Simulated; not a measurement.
**Molecular dynamics, with input and output: Al2BH5 (part 1 of 2)**

- system: Al2BH5
- method: UKS r2SCAN-D4/def2-mTZVP

It belongs to a series of runs on one base structure; here: dynamics from the highest image of the converged band.

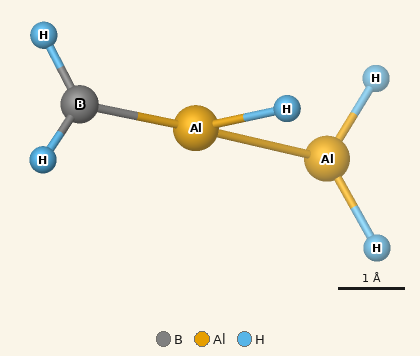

The input geometry (ball-and-stick view, seen at a tilt). Sticks mark near contacts.

Input file:
```yaml
crystal:
  periodic: [false, false, false]
  atoms:
    - { symbol: B, position_ang: [-0.734646, 1.594826, -1.574041] }
    - { symbol: Al, position_ang: [-0.224951, 0.177722, -0.127425] }
    - { symbol: Al, position_ang: [0.214006, -1.505076, 1.619834] }
    - { symbol: H, position_ang: [-1.093551, 1.279725, -2.671407] }
    - { symbol: H, position_ang: [-0.736393, 2.7684, -1.339692] }
    - { symbol: H, position_ang: [1.382791, -0.271575, -0.074143] }
    - { symbol: H, position_ang: [0.338733, -3.030002, 1.17251] }
    - { symbol: H, position_ang: [0.854, -1.014021, 2.994375] }
magnetization:
  spin_polarized: true
basis:
  gaussian: { orbitals: def2-mTZVP }
hamiltonian:
  xc: r2scan
  dispersion: d4
md:
  timestep: 0.5
  n_steps: 172
  ensemble: nve
  temperature: 300.0
  initial_velocities: maxwell_boltzmann
  seed: 12180
```

Machine: 2 threads of Arm Neoverse V2, 24 GiB of memory available, shared host.

Command:
```bash
dft run input.yaml --threads 2 --pin off --max-ram 3072MiB --backend cpu --events-out ev --progress --plain --runs-dir out
```

What the program printed:
```
Engine: dft, aarch64-unknown-linux-gnu
Functional definition: r2SCAN
  parameter k0 = 0.174
  parameter k1 = 0.065
  parameter a1 = 4.9479
  exchange = r2scan_x(k0 = k0, k1 = k1, a1 = a1)
  correlation = r2scan_c
856 factors; their error is unknown
mean field evaluation 1: about -13943.0625 eV, gradient 2.2e1 eV
mean field evaluation 2: about -13938.3458 eV, gradient 3.0e1 eV
mean field evaluation 4: about -13946.8910 eV, gradient 3.2e0 eV
mean field evaluation 8: about -13946.9793 eV, gradient 3.7e-2 eV
mean field evaluation 16: about -13945.6684 eV, gradient 6.2e0 eV
mean field -13946.97933820 eV, -512.5420370765 hartree, gradient 1.4e-5 eV, S^2 0.000000; 1 other end points of the search recorded, 0 dependent functions left out
the calculation of the forces begins
reference -13946.97935858 eV, -512.5420378255 hartree; 18, 18 occupied and 60, 60 virtual orbitals, 856 factors
md step     0: t =     0.00 fs  T =   300.0 K  F+E_penalty+E_count = -13947.00704920 eV  E_kin = 0.232668 eV  conserved = -13946.77438120 eV  (40 SCF iters)
these checks for a lower state are left out or cut short: starts, cluster_reference, orbital_swaps, neighbouring_geometries, increment
856 factors; their error is unknown
mean field -13946.97463979 eV, -512.5418644132 hartree, gradient 2.6e-5 eV, S^2 0.000000; 0 other end points of the search recorded, 0 dependent functions left out
the calculation of the forces begins
reference -13946.97466016 eV, -512.5418651620 hartree; 18, 18 occupied and 60, 60 virtual orbitals, 856 factors
md step     1: t =     0.50 fs  T =   294.0 K  F+E_penalty+E_count = -13947.00232922 eV  E_kin = 0.228001 eV  conserved = -13946.77432835 eV  (35 SCF iters)
[... from here on the SCF iterations and repeated set-up lines of each step are left out, up to the last step ...]
md step     2: t =     1.00 fs  T =   276.8 K  F+E_penalty+E_count = -13946.98888542 eV  E_kin = 0.214703 eV  conserved = -13946.77418286 eV  (35 SCF iters)
md step     3: t =     1.50 fs  T =   251.5 K  F+E_penalty+E_count = -13946.96899646 eV  E_kin = 0.195025 eV  conserved = -13946.77397148 eV  (35 SCF iters)
md step     4: t =     2.00 fs  T =   222.1 K  F+E_penalty+E_count = -13946.94596998 eV  E_kin = 0.172231 eV  conserved = -13946.77373917 eV  (36 SCF iters)
md step     5: t =     2.50 fs  T =   193.3 K  F+E_penalty+E_count = -13946.92343701 eV  E_kin = 0.149898 eV  conserved = -13946.77353863 eV  (36 SCF iters)
md step     6: t =     3.00 fs  T =   169.1 K  F+E_penalty+E_count = -13946.90453510 eV  E_kin = 0.131122 eV  conserved = -13946.77341350 eV  (30 SCF iters)
md step     7: t =     3.50 fs  T =   152.0 K  F+E_penalty+E_count = -13946.89123583 eV  E_kin = 0.117853 eV  conserved = -13946.77338266 eV  (29 SCF iters)
md step     8: t =     4.00 fs  T =   142.6 K  F+E_penalty+E_count = -13946.88404691 eV  E_kin = 0.110611 eV  conserved = -13946.77343541 eV  (31 SCF iters)
md step     9: t =     4.50 fs  T =   140.1 K  F+E_penalty+E_count = -13946.88216424 eV  E_kin = 0.108625 eV  conserved = -13946.77353944 eV  (30 SCF iters)
md step    10: t =     5.00 fs  T =   142.2 K  F+E_penalty+E_count = -13946.88395822 eV  E_kin = 0.110302 eV  conserved = -13946.77365625 eV  (29 SCF iters)
md step    11: t =     5.50 fs  T =   146.7 K  F+E_penalty+E_count = -13946.88756593 eV  E_kin = 0.113811 eV  conserved = -13946.77375502 eV  (36 SCF iters)
md step    12: t =     6.00 fs  T =   151.6 K  F+E_penalty+E_count = -13946.89137685 eV  E_kin = 0.117557 eV  conserved = -13946.77381980 eV  (37 SCF iters)
md step    13: t =     6.50 fs  T =   155.3 K  F+E_penalty+E_count = -13946.89429901 eV  E_kin = 0.120450 eV  conserved = -13946.77384896 eV  (37 SCF iters)
md step    14: t =     7.00 fs  T =   157.2 K  F+E_penalty+E_count = -13946.89580624 eV  E_kin = 0.121956 eV  conserved = -13946.77384974 eV  (37 SCF iters)
md step    15: t =     7.50 fs  T =   157.3 K  F+E_penalty+E_count = -13946.89584024 eV  E_kin = 0.122007 eV  conserved = -13946.77383302 eV  (36 SCF iters)
md step    16: t =     8.00 fs  T =   155.8 K  F+E_penalty+E_count = -13946.89464661 eV  E_kin = 0.120837 eV  conserved = -13946.77380980 eV  (36 SCF iters)
md step    17: t =     8.50 fs  T =   153.2 K  F+E_penalty+E_count = -13946.89260136 eV  E_kin = 0.118812 eV  conserved = -13946.77378901 eV  (36 SCF iters)
md step    18: t =     9.00 fs  T =   149.9 K  F+E_penalty+E_count = -13946.89006401 eV  E_kin = 0.116287 eV  conserved = -13946.77377666 eV  (36 SCF iters)
md step    19: t =     9.50 fs  T =   146.3 K  F+E_penalty+E_count = -13946.88727711 eV  E_kin = 0.113502 eV  conserved = -13946.77377515 eV  (35 SCF iters)
md step    20: t =    10.00 fs  T =   142.5 K  F+E_penalty+E_count = -13946.88432179 eV  E_kin = 0.110538 eV  conserved = -13946.77378334 eV  (36 SCF iters)
md step    21: t =    10.50 fs  T =   138.4 K  F+E_penalty+E_count = -13946.88113176 eV  E_kin = 0.107335 eV  conserved = -13946.77379669 eV  (36 SCF iters)
md step    22: t =    11.00 fs  T =   133.8 K  F+E_penalty+E_count = -13946.87756227 eV  E_kin = 0.103754 eV  conserved = -13946.77380822 eV  (42 SCF iters)
md step    23: t =    11.50 fs  T =   128.5 K  F+E_penalty+E_count = -13946.87349376 eV  E_kin = 0.099682 eV  conserved = -13946.77381157 eV  (37 SCF iters)
md step    24: t =    12.00 fs  T =   122.7 K  F+E_penalty+E_count = -13946.86893316 eV  E_kin = 0.095131 eV  conserved = -13946.77380214 eV  (36 SCF iters)
md step    25: t =    12.50 fs  T =   116.4 K  F+E_penalty+E_count = -13946.86409042 eV  E_kin = 0.090313 eV  conserved = -13946.77377761 eV  (36 SCF iters)
md step    26: t =    13.00 fs  T =   110.5 K  F+E_penalty+E_count = -13946.85941965 eV  E_kin = 0.085682 eV  conserved = -13946.77373742 eV  (37 SCF iters)
md step    27: t =    13.50 fs  T =   105.7 K  F+E_penalty+E_count = -13946.85562640 eV  E_kin = 0.081943 eV  conserved = -13946.77368340 eV  (36 SCF iters)
md step    28: t =    14.00 fs  T =   103.2 K  F+E_penalty+E_count = -13946.85362937 eV  E_kin = 0.080007 eV  conserved = -13946.77362220 eV  (36 SCF iters)
md step    29: t =    14.50 fs  T =   104.3 K  F+E_penalty+E_count = -13946.85444230 eV  E_kin = 0.080875 eV  conserved = -13946.77356745 eV  (36 SCF iters)
md step    30: t =    15.00 fs  T =   110.1 K  F+E_penalty+E_count = -13946.85894564 eV  E_kin = 0.085406 eV  conserved = -13946.77353996 eV  (36 SCF iters)
md step    31: t =    15.50 fs  T =   121.2 K  F+E_penalty+E_count = -13946.86755605 eV  E_kin = 0.093994 eV  conserved = -13946.77356186 eV  (37 SCF iters)
md step    32: t =    16.00 fs  T =   137.0 K  F+E_penalty+E_count = -13946.87988810 eV  E_kin = 0.106243 eV  conserved = -13946.77364542 eV  (36 SCF iters)
md step    33: t =    16.50 fs  T =   155.7 K  F+E_penalty+E_count = -13946.89457542 eV  E_kin = 0.120792 eV  conserved = -13946.77378311 eV  (36 SCF iters)
md step    34: t =    17.00 fs  T =   174.6 K  F+E_penalty+E_count = -13946.90939573 eV  E_kin = 0.135449 eV  conserved = -13946.77394637 eV  (36 SCF iters)
md step    35: t =    17.50 fs  T =   190.3 K  F+E_penalty+E_count = -13946.92171751 eV  E_kin = 0.147623 eV  conserved = -13946.77409468 eV  (36 SCF iters)
md step    36: t =    18.00 fs  T =   199.8 K  F+E_penalty+E_count = -13946.92913059 eV  E_kin = 0.154941 eV  conserved = -13946.77419001 eV  (36 SCF iters)
md step    37: t =    18.50 fs  T =   200.9 K  F+E_penalty+E_count = -13946.93004093 eV  E_kin = 0.155832 eV  conserved = -13946.77420940 eV  (37 SCF iters)
md step    38: t =    19.00 fs  T =   193.3 K  F+E_penalty+E_count = -13946.92403988 eV  E_kin = 0.149890 eV  conserved = -13946.77414985 eV  (37 SCF iters)
md step    39: t =    19.50 fs  T =   177.9 K  F+E_penalty+E_count = -13946.91196788 eV  E_kin = 0.137942 eV  conserved = -13946.77402547 eV  (36 SCF iters)
md step    40: t =    20.00 fs  T =   157.1 K  F+E_penalty+E_count = -13946.89570695 eV  E_kin = 0.121846 eV  conserved = -13946.77386118 eV  (34 SCF iters)
md step    41: t =    20.50 fs  T =   134.2 K  F+E_penalty+E_count = -13946.87779767 eV  E_kin = 0.104112 eV  conserved = -13946.77368576 eV  (36 SCF iters)
md step    42: t =    21.00 fs  T =   112.8 K  F+E_penalty+E_count = -13946.86098435 eV  E_kin = 0.087457 eV  conserved = -13946.77352688 eV  (30 SCF iters)
md step    43: t =    21.50 fs  T =    95.9 K  F+E_penalty+E_count = -13946.84777103 eV  E_kin = 0.074363 eV  conserved = -13946.77340755 eV  (30 SCF iters)
md step    44: t =    22.00 fs  T =    86.0 K  F+E_penalty+E_count = -13946.84004858 eV  E_kin = 0.066705 eV  conserved = -13946.77334371 eV  (30 SCF iters)
md step    45: t =    22.50 fs  T =    84.4 K  F+E_penalty+E_count = -13946.83883416 eV  E_kin = 0.065492 eV  conserved = -13946.77334265 eV  (30 SCF iters)
md step    46: t =    23.00 fs  T =    91.2 K  F+E_penalty+E_count = -13946.84414931 eV  E_kin = 0.070747 eV  conserved = -13946.77340272 eV  (30 SCF iters)
md step    47: t =    23.50 fs  T =   105.1 K  F+E_penalty+E_count = -13946.85504415 eV  E_kin = 0.081530 eV  conserved = -13946.77351396 eV  (41 SCF iters)
md step    48: t =    24.00 fs  T =   123.9 K  F+E_penalty+E_count = -13946.86975829 eV  E_kin = 0.096099 eV  conserved = -13946.77365944 eV  (35 SCF iters)
md step    49: t =    24.50 fs  T =   144.6 K  F+E_penalty+E_count = -13946.88599473 eV  E_kin = 0.112177 eV  conserved = -13946.77381726 eV  (36 SCF iters)
md step    50: t =    25.00 fs  T =   164.2 K  F+E_penalty+E_count = -13946.90127508 eV  E_kin = 0.127312 eV  conserved = -13946.77396299 eV  (35 SCF iters)
md step    51: t =    25.50 fs  T =   179.6 K  F+E_penalty+E_count = -13946.91333670 eV  E_kin = 0.139265 eV  conserved = -13946.77407152 eV  (37 SCF iters)
md step    52: t =    26.00 fs  T =   188.8 K  F+E_penalty+E_count = -13946.92052858 eV  E_kin = 0.146407 eV  conserved = -13946.77412183 eV  (36 SCF iters)
md step    53: t =    26.50 fs  T =   190.9 K  F+E_penalty+E_count = -13946.92213918 eV  E_kin = 0.148037 eV  conserved = -13946.77410178 eV  (36 SCF iters)
md step    54: t =    27.00 fs  T =   186.4 K  F+E_penalty+E_count = -13946.91857184 eV  E_kin = 0.144557 eV  conserved = -13946.77401478 eV  (35 SCF iters)
md step    55: t =    27.50 fs  T =   177.1 K  F+E_penalty+E_count = -13946.91127283 eV  E_kin = 0.137389 eV  conserved = -13946.77388346 eV  (35 SCF iters)
md step    56: t =    28.00 fs  T =   165.9 K  F+E_penalty+E_count = -13946.90237130 eV  E_kin = 0.128627 eV  conserved = -13946.77374406 eV  (36 SCF iters)
md step    57: t =    28.50 fs  T =   155.3 K  F+E_penalty+E_count = -13946.89411453 eV  E_kin = 0.120481 eV  conserved = -13946.77363396 eV  (36 SCF iters)
md step    58: t =    29.00 fs  T =   147.9 K  F+E_penalty+E_count = -13946.88828656 eV  E_kin = 0.114709 eV  conserved = -13946.77357800 eV  (35 SCF iters)
md step    59: t =    29.50 fs  T =   144.7 K  F+E_penalty+E_count = -13946.88582176 eV  E_kin = 0.112242 eV  conserved = -13946.77357943 eV  (35 SCF iters)
md step    60: t =    30.00 fs  T =   145.9 K  F+E_penalty+E_count = -13946.88674497 eV  E_kin = 0.113123 eV  conserved = -13946.77362238 eV  (35 SCF iters)
md step    61: t =    30.50 fs  T =   150.5 K  F+E_penalty+E_count = -13946.89040716 eV  E_kin = 0.116725 eV  conserved = -13946.77368245 eV  (35 SCF iters)
md step    62: t =    31.00 fs  T =   157.5 K  F+E_penalty+E_count = -13946.89585798 eV  E_kin = 0.122119 eV  conserved = -13946.77373854 eV  (35 SCF iters)
md step    63: t =    31.50 fs  T =   165.6 K  F+E_penalty+E_count = -13946.90217847 eV  E_kin = 0.128399 eV  conserved = -13946.77377935 eV  (36 SCF iters)
md step    64: t =    32.00 fs  T =   173.9 K  F+E_penalty+E_count = -13946.90867217 eV  E_kin = 0.134869 eV  conserved = -13946.77380283 eV  (36 SCF iters)
md step    65: t =    32.50 fs  T =   181.9 K  F+E_penalty+E_count = -13946.91491312 eV  E_kin = 0.141101 eV  conserved = -13946.77381192 eV  (36 SCF iters)
md step    66: t =    33.00 fs  T =   189.4 K  F+E_penalty+E_count = -13946.92070901 eV  E_kin = 0.146898 eV  conserved = -13946.77381088 eV  (35 SCF iters)
md step    67: t =    33.50 fs  T =   196.3 K  F+E_penalty+E_count = -13946.92603477 eV  E_kin = 0.152231 eV  conserved = -13946.77380388 eV  (36 SCF iters)
md step    68: t =    34.00 fs  T =   202.6 K  F+E_penalty+E_count = -13946.93096163 eV  E_kin = 0.157166 eV  conserved = -13946.77379516 eV  (35 SCF iters)
md step    69: t =    34.50 fs  T =   208.6 K  F+E_penalty+E_count = -13946.93558494 eV  E_kin = 0.161796 eV  conserved = -13946.77378880 eV  (35 SCF iters)
md step    70: t =    35.00 fs  T =   214.3 K  F+E_penalty+E_count = -13946.93995550 eV  E_kin = 0.166167 eV  conserved = -13946.77378892 eV  (36 SCF iters)
md step    71: t =    35.50 fs  T =   219.5 K  F+E_penalty+E_count = -13946.94401857 eV  E_kin = 0.170221 eV  conserved = -13946.77379798 eV  (34 SCF iters)
md step    72: t =    36.00 fs  T =   224.0 K  F+E_penalty+E_count = -13946.94757914 eV  E_kin = 0.173763 eV  conserved = -13946.77381604 eV  (35 SCF iters)
md step    73: t =    36.50 fs  T =   227.5 K  F+E_penalty+E_count = -13946.95030571 eV  E_kin = 0.176465 eV  conserved = -13946.77384108 eV  (35 SCF iters)
md step    74: t =    37.00 fs  T =   229.4 K  F+E_penalty+E_count = -13946.95177056 eV  E_kin = 0.177902 eV  conserved = -13946.77386830 eV  (35 SCF iters)
md step    75: t =    37.50 fs  T =   229.1 K  F+E_penalty+E_count = -13946.95153279 eV  E_kin = 0.177643 eV  conserved = -13946.77389015 eV  (34 SCF iters)
md step    76: t =    38.00 fs  T =   226.1 K  F+E_penalty+E_count = -13946.94926636 eV  E_kin = 0.175370 eV  conserved = -13946.77389624 eV  (35 SCF iters)
md step    77: t =    38.50 fs  T =   220.6 K  F+E_penalty+E_count = -13946.94492587 eV  E_kin = 0.171051 eV  conserved = -13946.77387485 eV  (35 SCF iters)
md step    78: t =    39.00 fs  T =   212.9 K  F+E_penalty+E_count = -13946.93892218 eV  E_kin = 0.165105 eV  conserved = -13946.77381718 eV  (35 SCF iters)
md step    79: t =    39.50 fs  T =   204.4 K  F+E_penalty+E_count = -13946.93224248 eV  E_kin = 0.158519 eV  conserved = -13946.77372386 eV  (35 SCF iters)
md step    80: t =    40.00 fs  T =   197.0 K  F+E_penalty+E_count = -13946.92642125 eV  E_kin = 0.152812 eV  conserved = -13946.77360974 eV  (33 SCF iters)
md step    81: t =    40.50 fs  T =   193.1 K  F+E_penalty+E_count = -13946.92328656 eV  E_kin = 0.149781 eV  conserved = -13946.77350554 eV  (33 SCF iters)
md step    82: t =    41.00 fs  T =   194.7 K  F+E_penalty+E_count = -13946.92447513 eV  E_kin = 0.151026 eV  conserved = -13946.77344936 eV  (28 SCF iters)
md step    83: t =    41.50 fs  T =   202.9 K  F+E_penalty+E_count = -13946.93084724 eV  E_kin = 0.157376 eV  conserved = -13946.77347109 eV  (28 SCF iters)
md step    84: t =    42.00 fs  T =   217.2 K  F+E_penalty+E_count = -13946.94203532 eV  E_kin = 0.168458 eV  conserved = -13946.77357749 eV  (29 SCF iters)
md step    85: t =    42.50 fs  T =   235.4 K  F+E_penalty+E_count = -13946.95634958 eV  E_kin = 0.182603 eV  conserved = -13946.77374652 eV  (35 SCF iters)
md step    86: t =    43.00 fs  T =   254.3 K  F+E_penalty+E_count = -13946.97112271 eV  E_kin = 0.197188 eV  conserved = -13946.77393494 eV  (35 SCF iters)
md step    87: t =    43.50 fs  T =   269.8 K  F+E_penalty+E_count = -13946.98337847 eV  E_kin = 0.209284 eV  conserved = -13946.77409493 eV  (35 SCF iters)
md step    88: t =    44.00 fs  T =   279.0 K  F+E_penalty+E_count = -13946.99057619 eV  E_kin = 0.216386 eV  conserved = -13946.77418996 eV  (35 SCF iters)
md step    89: t =    44.50 fs  T =   279.8 K  F+E_penalty+E_count = -13946.99119051 eV  E_kin = 0.216988 eV  conserved = -13946.77420275 eV  (35 SCF iters)
md step    90: t =    45.00 fs  T =   271.9 K  F+E_penalty+E_count = -13946.98499590 eV  E_kin = 0.210860 eV  conserved = -13946.77413565 eV  (35 SCF iters)
md step    91: t =    45.50 fs  T =   256.6 K  F+E_penalty+E_count = -13946.97304403 eV  E_kin = 0.199039 eV  conserved = -13946.77400542 eV  (34 SCF iters)
md step    92: t =    46.00 fs  T =   236.7 K  F+E_penalty+E_count = -13946.95740869 eV  E_kin = 0.183572 eV  conserved = -13946.77383628 eV  (32 SCF iters)
md step    93: t =    46.50 fs  T =   215.5 K  F+E_penalty+E_count = -13946.94079745 eV  E_kin = 0.167141 eV  conserved = -13946.77365622 eV  (35 SCF iters)
md step    94: t =    47.00 fs  T =   196.8 K  F+E_penalty+E_count = -13946.92609756 eV  E_kin = 0.152604 eV  conserved = -13946.77349379 eV  (29 SCF iters)
md step    95: t =    47.50 fs  T =   183.8 K  F+E_penalty+E_count = -13946.91591273 eV  E_kin = 0.142538 eV  conserved = -13946.77337510 eV  (29 SCF iters)
md step    96: t =    48.00 fs  T =   179.0 K  F+E_penalty+E_count = -13946.91214340 eV  E_kin = 0.138823 eV  conserved = -13946.77332048 eV  (28 SCF iters)
md step    97: t =    48.50 fs  T =   183.5 K  F+E_penalty+E_count = -13946.91566506 eV  E_kin = 0.142324 eV  conserved = -13946.77334086 eV  (29 SCF iters)
md step    98: t =    49.00 fs  T =   196.9 K  F+E_penalty+E_count = -13946.92616025 eV  E_kin = 0.152725 eV  conserved = -13946.77343490 eV  (29 SCF iters)
md step    99: t =    49.50 fs  T =   217.3 K  F+E_penalty+E_count = -13946.94214794 eV  E_kin = 0.168560 eV  conserved = -13946.77358756 eV  (33 SCF iters)
md step   100: t =    50.00 fs  T =   241.7 K  F+E_penalty+E_count = -13946.96122724 eV  E_kin = 0.187455 eV  conserved = -13946.77377181 eV  (34 SCF iters)
md step   101: t =    50.50 fs  T =   266.3 K  F+E_penalty+E_count = -13946.98051155 eV  E_kin = 0.206560 eV  conserved = -13946.77395201 eV  (34 SCF iters)
md step   102: t =    51.00 fs  T =   287.7 K  F+E_penalty+E_count = -13946.99718907 eV  E_kin = 0.223098 eV  conserved = -13946.77409086 eV  (34 SCF iters)
md step   103: t =    51.50 fs  T =   302.9 K  F+E_penalty+E_count = -13947.00910365 eV  E_kin = 0.234946 eV  conserved = -13946.77415761 eV  (35 SCF iters)
md step   104: t =    52.00 fs  T =   310.9 K  F+E_penalty+E_count = -13947.01522531 eV  E_kin = 0.241088 eV  conserved = -13946.77413769 eV  (35 SCF iters)
md step   105: t =    52.50 fs  T =   311.8 K  F+E_penalty+E_count = -13947.01586691 eV  E_kin = 0.241828 eV  conserved = -13946.77403911 eV  (34 SCF iters)
md step   106: t =    53.00 fs  T =   307.7 K  F+E_penalty+E_count = -13947.01254963 eV  E_kin = 0.238656 eV  conserved = -13946.77389322 eV  (34 SCF iters)
md step   107: t =    53.50 fs  T =   301.4 K  F+E_penalty+E_count = -13947.00751493 eV  E_kin = 0.233769 eV  conserved = -13946.77374631 eV  (34 SCF iters)
md step   108: t =    54.00 fs  T =   295.7 K  F+E_penalty+E_count = -13947.00301392 eV  E_kin = 0.229371 eV  conserved = -13946.77364328 eV  (34 SCF iters)
md step   109: t =    54.50 fs  T =   292.7 K  F+E_penalty+E_count = -13947.00062189 eV  E_kin = 0.227011 eV  conserved = -13946.77361056 eV  (33 SCF iters)
md step   110: t =    55.00 fs  T =   292.9 K  F+E_penalty+E_count = -13947.00083635 eV  E_kin = 0.227190 eV  conserved = -13946.77364601 eV  (34 SCF iters)
md step   111: t =    55.50 fs  T =   295.8 K  F+E_penalty+E_count = -13947.00310616 eV  E_kin = 0.229384 eV  conserved = -13946.77372234 eV  (34 SCF iters)
md step   112: t =    56.00 fs  T =   299.7 K  F+E_penalty+E_count = -13947.00623917 eV  E_kin = 0.232437 eV  conserved = -13946.77380237 eV  (32 SCF iters)
md step   113: t =    56.50 fs  T =   303.2 K  F+E_penalty+E_count = -13947.00896767 eV  E_kin = 0.235113 eV  conserved = -13946.77385511 eV  (33 SCF iters)
md step   114: t =    57.00 fs  T =   305.0 K  F+E_penalty+E_count = -13947.01042792 eV  E_kin = 0.236562 eV  conserved = -13946.77386562 eV  (35 SCF iters)
md step   115: t =    57.50 fs  T =   305.0 K  F+E_penalty+E_count = -13947.01040104 eV  E_kin = 0.236565 eV  conserved = -13946.77383620 eV  (35 SCF iters)
md step   116: t =    58.00 fs  T =   303.7 K  F+E_penalty+E_count = -13947.00928906 eV  E_kin = 0.235507 eV  conserved = -13946.77378194 eV  (35 SCF iters)
md step   117: t =    58.50 fs  T =   301.9 K  F+E_penalty+E_count = -13947.00789250 eV  E_kin = 0.234170 eV  conserved = -13946.77372296 eV  (35 SCF iters)
md step   118: t =    59.00 fs  T =   301.0 K  F+E_penalty+E_count = -13947.00710064 eV  E_kin = 0.233422 eV  conserved = -13946.77367849 eV  (35 SCF iters)
md step   119: t =    59.50 fs  T =   301.6 K  F+E_penalty+E_count = -13947.00758985 eV  E_kin = 0.233927 eV  conserved = -13946.77366285 eV  (34 SCF iters)
md step   120: t =    60.00 fs  T =   304.2 K  F+E_penalty+E_count = -13947.00959778 eV  E_kin = 0.235915 eV  conserved = -13946.77368267 eV  (34 SCF iters)
md step   121: t =    60.50 fs  T =   308.3 K  F+E_penalty+E_count = -13947.01281567 eV  E_kin = 0.239079 eV  conserved = -13946.77373641 eV  (34 SCF iters)
```

The r2SCAN-D4/def2-mTZVP dynamics run behind this (8 atoms in its input) took 8.7 min of wall time on 2 threads of Arm Neoverse V2. The machine was shared, and the program was a development build.
